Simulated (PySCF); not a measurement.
C9H13F (SMILES C=CC(=C)C[C@H](C)/C=C/F)

Input

```
{"job": {"xc": "PBE0", "basis": "6-31G*", "kind": "nmr", "pop": true}, "charge": 0, "multiplicity": 1}
C      2.498515     0.787131     0.870940
C      2.183229     0.596830    -0.405217
C      1.167619    -0.307577    -0.927655
C      1.001316    -0.427747    -2.244746
C      0.298093    -1.068874     0.033923
C     -0.806349    -0.167987     0.623154
C     -1.605341    -0.927286     1.682582
C     -1.714145     0.287939    -0.475009
C     -1.766101     1.530968    -0.907541
F     -2.585556     1.903174    -1.909390
H      3.271627     1.479966     1.157147
H      2.015347     0.266739     1.680065
H      2.721017     1.151127    -1.164610
H      1.602023     0.126131    -2.946355
H      0.262084    -1.085361    -2.668854
H      0.902840    -1.470815     0.848171
H     -0.170991    -1.907134    -0.483879
H     -0.337789     0.707866     1.081224
H     -2.394582    -0.296730     2.085373
H     -2.060657    -1.816228     1.251439
H     -0.958239    -1.234484     2.501010
H     -2.340608    -0.462917    -0.934882
H     -1.188103     2.362254    -0.530982
```

Launched as:

```sh
OMP_NUM_THREADS=1 python ens_run.py task.json out
```

Geometry: GFN2-xTB.

Method: PySCF, PBE0/6-31G*, SCF density, gas phase, non-relativistic.

What will maps of the electron density and electron localisation function show?

Answer. C–C (1.33 Å): ρ is about 2.3 e/Å³ halfway; the ELF peaks at about 0.95 between the atoms: a short, multiple covalent bond.
C–H (1.08 Å): ρ at the midpoint is about 2 e/Å³; the ELF climbs to about 1 towards the hydrogen, as it does in any bond to H; a covalent bond by its length.
C–C (1.46 Å): ρ is about 1.9 e/Å³ halfway; the ELF peaks at about 0.95 between the atoms (a covalent bond).
C–C (1.50 Å): ρ is about 1.7 e/Å³ halfway; the ELF peaks at about 0.95 between the atoms: a shared electron pair.

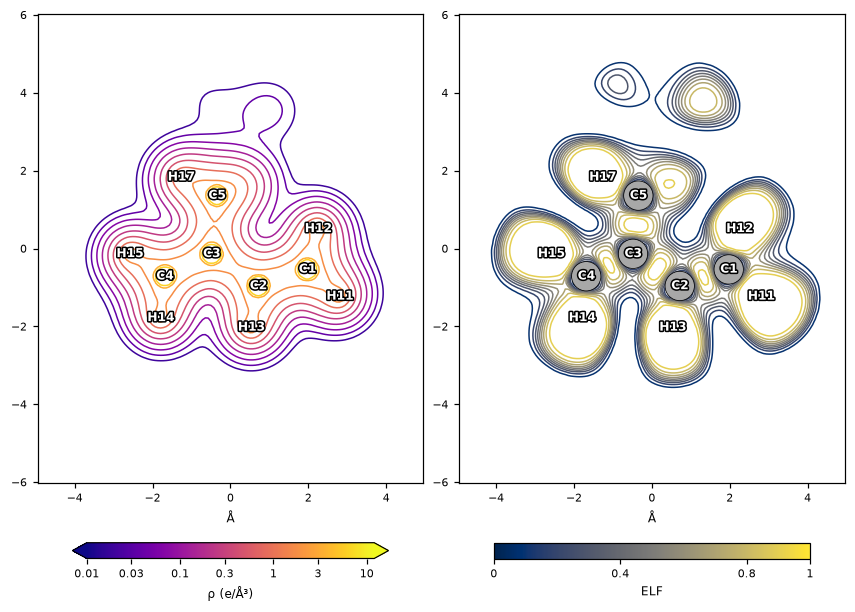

Computed electron density and electron localisation function on the plane of atoms C2, C1 and H11, in this order. Grey discs cover the atomic cores in the ELF map. 

Cost: the PBE0/6-31G* NMR shielding run behind this (23 atoms in its input) took 30 s (wall time) on one thread of AMD EPYC 9R14, with a peak memory of 0.85 GiB. The host was shared, so the time is rough.
